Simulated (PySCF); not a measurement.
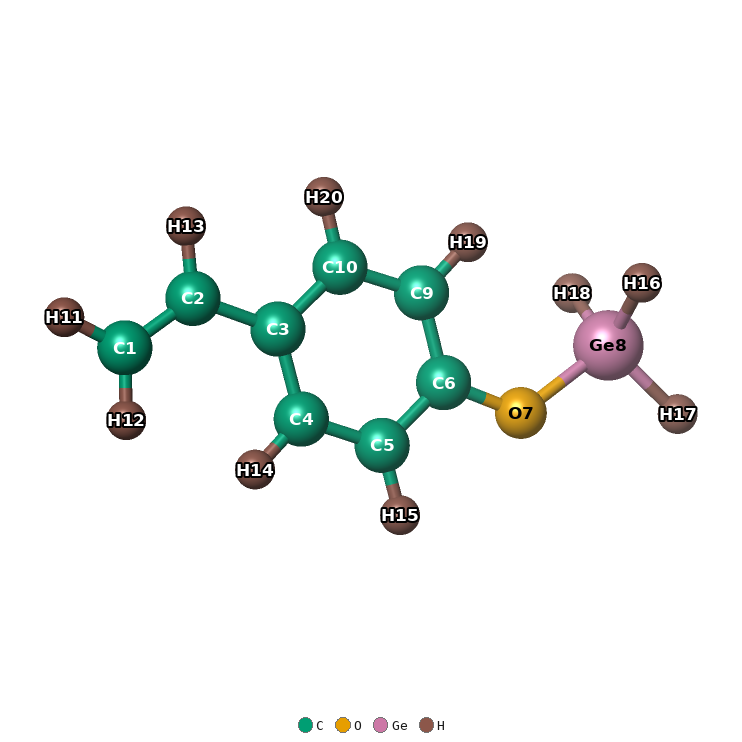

Atoms carry their numbers in the input. Computed geometry: PBE0-D3(BJ)/def2-SVP optimisation. No frequency run is at hand to confirm it as a minimum.

Give these bond angles: C1–C2–C3, C1–C2–H13, C2–C1–H11, C2–C1–H12, C3–C4–H14, C3–C10–C9, C3–C10–H20, C4–C3–C10, C4–C5–C6, C4–C5–H15, C5–C4–H14, C10–C9–H19.

```tsv
angle	degrees
C1–C2–C3	127.5
C1–C2–H13	118.0
C2–C1–H11	120.9
C2–C1–H12	122.5
C3–C4–H14	119.8
C3–C10–C9	121.9
C3–C10–H20	119.1
C4–C3–C10	117.3
C4–C5–C6	120.7
C4–C5–H15	121.3
C5–C4–H14	118.8
C10–C9–H19	119.4
```

Cost: the PBE0-D3(BJ)/def2-SVP geometry optimisation behind this (20 atoms in its input) took 8.8 min of wall time on one thread (processor not recorded).
